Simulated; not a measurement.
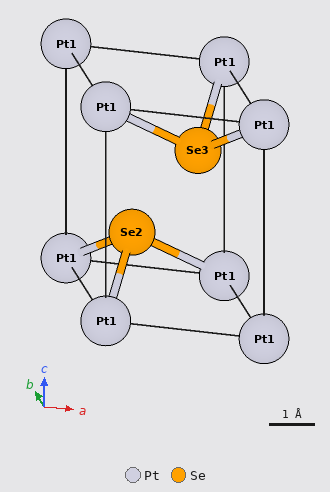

Fig. 1: The structure (ball-and-stick view of the cell of the calculation, seen at an oblique angle; atoms are numbered from 1 in the order of the input). An atom can appear more than once, as a periodic image.

# Single-point calculation of PtSe2

PtSe2 (P-3m1, 3 atoms in the cell), computed with DFT, LDA, plane waves, PAW.

The structure was built on a prototype by a generator. The run did not end well. The geometry comes from this level: r2scan-rvv10. It belongs to a series of runs on one base structure; here: drawn settings. Figures and captions count atoms from 1; the log counts them from 0 in places.

Log
```
Engine: dft, aarch64-unknown-linux-gnu
Pseudopotentials: kind: paw
Pseudopotential: Pt, paw, valence charge 18, recommended cutoff 420 eV (normal), Pt.paw
Pseudopotential: Se, paw, valence charge 16, recommended cutoff 420 eV (normal), Se.paw
Functional definition: SPW92
  exchange = slater_x
  correlation = pw_c
Crystal: 3 atoms, lattice volume = 63.538 Å³
Basis set: ecut = 420 eV, 1241 PW (Γ)
Bands: 30, of which v1, the nominal top of the filled ones, is band 25 counted from 1 (24 counted from 0)
Symmetry: 12 space group operations
Space group: P-3m1 (ITA 164), of the structure as read, at distance tolerance 4.0e-5 Å
k-points: 14 of 72
Non-local potential: Pt, projectors of the file, l = 0: 3, l = 1: 2, l = 2: 2, l = 3: 1
Non-local potential: Se, projectors of the file, l = 0: 2, l = 1: 2, l = 2: 3, l = 3: 1
PAW form: soft (Blöchl's): semilocal exchange-correlation on the pseudo side does not see the compensation charge
PAW frozen core: Pt, regenerated for the run's functional, and the local potential with it (the file was generated under x = pbe(κ = 0.804, μ = 0.2195149727645171), c = pbe(β = 0.06672455060314922))
PAW frozen core: Se, regenerated for the run's functional, and the local potential with it (the file was generated under x = pbe(κ = 0.804, μ = 0.2195149727645171), c = pbe(β = 0.06672455060314922))
PAW one-centre angular grid: Pt, 590 points (default); XC on 64 Gauss nodes
PAW one-centre angular grid: Se, 590 points (default); XC on 64 Gauss nodes
Initial density: superposition of atomic densities (neutral atoms: chi_scale 0, normalization atom), corrected by the library's trained network
Initial wavefunctions: pseudopotential atomic-orbital guess
Functional: x = slater, c = lda
SCF iter   1: F=—  HF=-23012.705006 eV  |F-HF|=—  |Δ(HF+E_count)|=         —  Δρ=4.86e-3  dr2=6.08e-3  ethr=1.77e-3  ⟨swp⟩=6.5  Hψ=1659  notcnv=0
preconditioner: auto → LDOS  [insulator: Δε(μ)=0.505 eV  Ē_g=9.922 eV  σ=0.020 eV  W_gap=0.75  n_scr=22 (ndim 8)  ℏωp=21.9 eV  f_vac=0.051  D(μ)=1.04/eV (n_scr^D=2)  ε∞_Penn≈5.8  β→1.0]
SCF iter   2: F=—  HF=-23012.705038 eV  |F-HF|=—  |Δ(HF+E_count)|=   3.19e-5  Δρ=9.73e-4  dr2=7.50e-4  ethr=1.22e-5  ⟨swp⟩=2.0  Hψ=885  notcnv=0  defer=11
SCF iter   3: F=—  HF=-23012.704725 eV  |F-HF|=—  |Δ(HF+E_count)|=   3.12e-4  Δρ=3.63e-4  dr2=1.64e-4  ethr=1.50e-6  ⟨swp⟩=2.0  Hψ=791  notcnv=0  defer=11
SCF iter   4: F=—  HF=-23012.704648 eV  |F-HF|=—  |Δ(HF+E_count)|=   7.76e-5  Δρ=6.56e-5  dr2=9.70e-7  ethr=3.28e-7  ⟨swp⟩=2.1  Hψ=704  notcnv=0  defer=11
SCF iter   5: F=—  HF=-23012.704654 eV  |F-HF|=—  |Δ(HF+E_count)|=   6.29e-6  Δρ=1.46e-5  dr2=1.88e-7  ethr=1.94e-9  ⟨swp⟩=2.0  Hψ=747  notcnv=0  defer=11
SCF iter   6: F=—  HF=-23012.704654 eV  |F-HF|=—  |Δ(HF+E_count)|=   4.20e-8  Δρ=3.50e-6  dr2=4.66e-9  ethr=3.76e-10  ⟨swp⟩=2.6  Hψ=686  notcnv=0  defer=11
SCF iter   7: F=—  HF=-23012.704654 eV  |F-HF|=—  |Δ(HF+E_count)|=  7.28e-11  Δρ=9.34e-7  dr2=2.77e-10  ethr=9.33e-12  ⟨swp⟩=2.0  Hψ=701  notcnv=0  defer=11
SCF iter   8: F=-23012.704654 eV  HF=-23012.704654 eV  |F-HF|=1.09e-11  |Δ(HF+E_count)|=  1.82e-11  Δρ=1.66e-7  dr2=9.13e-12  ethr=1.00e-12  ⟨swp⟩=4.0  Hψ=1547  notcnv=0
SCF 1 converged in 8 iterations: F = -23012.704654 eV  dr2 = 9.13e-12
  greatest PAW one-centre occupation: 1.000 electrons in one spin orbital (limit 2), on the Se atom at site 2 (counted from 0), in its partial waves of l = 2
```

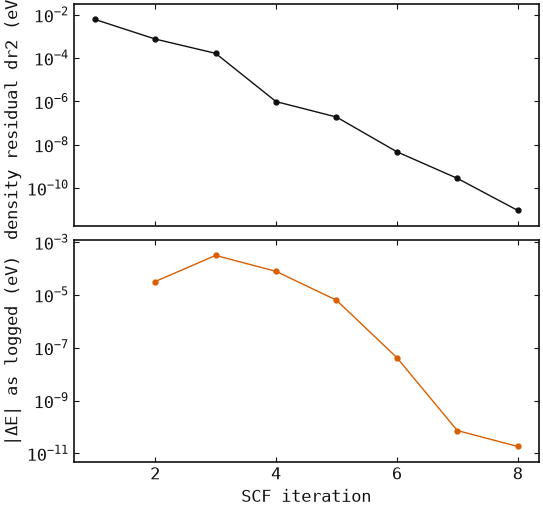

Fig. 2: Convergence of the self-consistent field: density residual dr2 and size of the energy change against the SCF iteration. The run ended after 8 iterations.

```
NSCF: frozen V_eff on 14 k-points
Optics k sum: 0 of 14 k-points
Optics k sum: 1 of 14 k-points
Optics k sum: 2 of 14 k-points
Optics k sum: 3 of 14 k-points
Optics k sum: 4 of 14 k-points
Optics k sum: 5 of 14 k-points
Optics k sum: 6 of 14 k-points
Optics k sum: 7 of 14 k-points
Optics k sum: 8 of 14 k-points
Optics k sum: 9 of 14 k-points
Optics k sum: 10 of 14 k-points
Optics k sum: 11 of 14 k-points
Optics k sum: 12 of 14 k-points
Optics k sum: 13 of 14 k-points
Optics k sum: 14 of 14 k-points
Optics k sum: 0 of 14 k-points
Optics k sum: 1 of 14 k-points
Optics k sum: 2 of 14 k-points
Optics k sum: 3 of 14 k-points
Optics k sum: 4 of 14 k-points
Optics k sum: 5 of 14 k-points
Optics k sum: 6 of 14 k-points
Optics k sum: 7 of 14 k-points
Optics k sum: 8 of 14 k-points
Optics k sum: 9 of 14 k-points
Optics k sum: 10 of 14 k-points
Optics k sum: 11 of 14 k-points
Optics k sum: 12 of 14 k-points
Optics k sum: 13 of 14 k-points
Optics k sum: 14 of 14 k-points
Optics k sum: 0 of 14 k-points
Optics k sum: 1 of 14 k-points
Optics k sum: 2 of 14 k-points
Optics k sum: 3 of 14 k-points
Optics k sum: 4 of 14 k-points
Optics k sum: 5 of 14 k-points
Optics k sum: 6 of 14 k-points
Optics k sum: 7 of 14 k-points
Optics k sum: 8 of 14 k-points
Optics k sum: 9 of 14 k-points
Optics k sum: 10 of 14 k-points
Optics k sum: 11 of 14 k-points
Optics k sum: 12 of 14 k-points
Optics k sum: 13 of 14 k-points
Optics k sum: 14 of 14 k-points
Optics k sum: 0 of 14 k-points
Optics k sum: 1 of 14 k-points
Optics k sum: 2 of 14 k-points
Optics k sum: 3 of 14 k-points
Optics k sum: 4 of 14 k-points
Optics k sum: 5 of 14 k-points
Optics k sum: 6 of 14 k-points
Optics k sum: 7 of 14 k-points
Optics k sum: 8 of 14 k-points
Optics k sum: 9 of 14 k-points
Optics k sum: 10 of 14 k-points
Optics k sum: 11 of 14 k-points
Optics k sum: 12 of 14 k-points
Optics k sum: 13 of 14 k-points
Optics k sum: 14 of 14 k-points
Optics k sum: 0 of 14 k-points
```

This output came from the following input.

Input
```yaml
crystal:
  lattice:
    - [3.7286503718, 0.0, 0.0]
    - [-1.8643251859, 3.2291059439, 0.0]
    - [0.0, 0.0, 5.2771565663]
  atoms:
    - { symbol: Pt, position: [0.0, 0.0, 0.0] }
    - { symbol: Se, position: [0.3333333333, 0.6666666667, 0.2462188986] }
    - { symbol: Se, position: [0.6666666667, 0.3333333333, 0.7537811014] }
kpoints:
  mp_grid: { grid: [6, 6, 2] }
hamiltonian:
  xc: lda
scf:
  occupations: { method: fermi_dirac, width: 0.02 }
output:
  optics:
    e_range: [0.5, 30]
    de: 0.1
    sigma: 0.25
    scissors: 0
    scheme: fermi_dirac
    drude_damping: 0.02
    bands: { spectra_wanted_up_to: 30 }
```

Launch command:
```bash
dft run input.yaml --threads 4 --pin off --max-ram 3686MiB --backend cpu --events-out ev --progress --plain --runs-dir out
```

Outcome

```json
{"quantity": "outcome", "value": "stopped at the time limit"}
{"quantity": "space group (tolerance 0.01 Å)", "value": "P-3m1 (164)"}
{"quantity": "hardware", "value": "4 threads of Arm Neoverse V2, 24 GiB of memory available, shared host"}
{"quantity": "wall time", "value": "2.1 min (CPU time 7.9 min)"}
{"quantity": "peak memory", "value": "0.77 GiB"}
```

Diagnosis

Settings chosen away from the usual ones: drawn settings. The run was cut off by its time limit, so the output is incomplete.
